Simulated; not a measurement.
Run report: LaAg, single-point calculation

LaAg (Pm-3m, 2 atoms in the cell), set up with DFT, PBE, plane waves, PAW.

The structure was built on a prototype by a generator; it need not be a known phase.

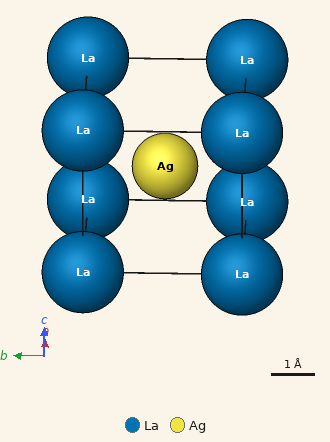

Figure 1. The structure as given in the input (spheres-only view of the cell of the calculation, seen at an oblique angle).

**Input**
```yaml
crystal:
  lattice:
    - [3.7600005659, 0.0, 0.0]
    - [0.0, 3.7600005659, 0.0]
    - [0.0, 0.0, 3.7600005659]
  atoms:
    - { symbol: La, position: [0.0, 0.0, 0.0] }
    - { symbol: Ag, position: [0.5, 0.5, 0.5] }
basis:
  ecutwfc: 420
  ecutrho_ratio: 4
kpoints:
  mp_grid: { grid: [8, 8, 8] }
hamiltonian:
  xc: pbe
scf:
  occupations: { method: gaussian, width: 0.05 }
  mixing: { algorithm: anderson, beta: 1.5, ndim: 1, preconditioner: none }
  max_iter: 50
output:
  forces: true
  stress: true
```

Hardware: 4 threads of Arm Neoverse V1, 24 GiB of memory available, shared host.

Run as:
```bash
dft run input.yaml --threads 4 --pin off --max-ram 6144MiB --backend cpu --events-out ev --progress --plain --runs-dir out
```

**The program's output**
```
Error: invalid value for `scf.mixing.beta`: must be finite and in (0, 1]; got 1.5
```

**What the run reported**

- outcome: refused by the program
- space group (tolerance 0.01 Å): Pm-3m (221)

A setting was made wrong on purpose: mixing far too strong (`scf.mixing`). Undamped mixing lets the charge slosh. The program refused the input: “invalid value for `scf.mixing.beta`: must be finite and in (0, 1]; got 1.5”

Cost: the run behind this (2 atoms in its input) lasted 0.02 s of wall time on 4 threads of Arm Neoverse V1. The machine was shared, and the program was a development build.
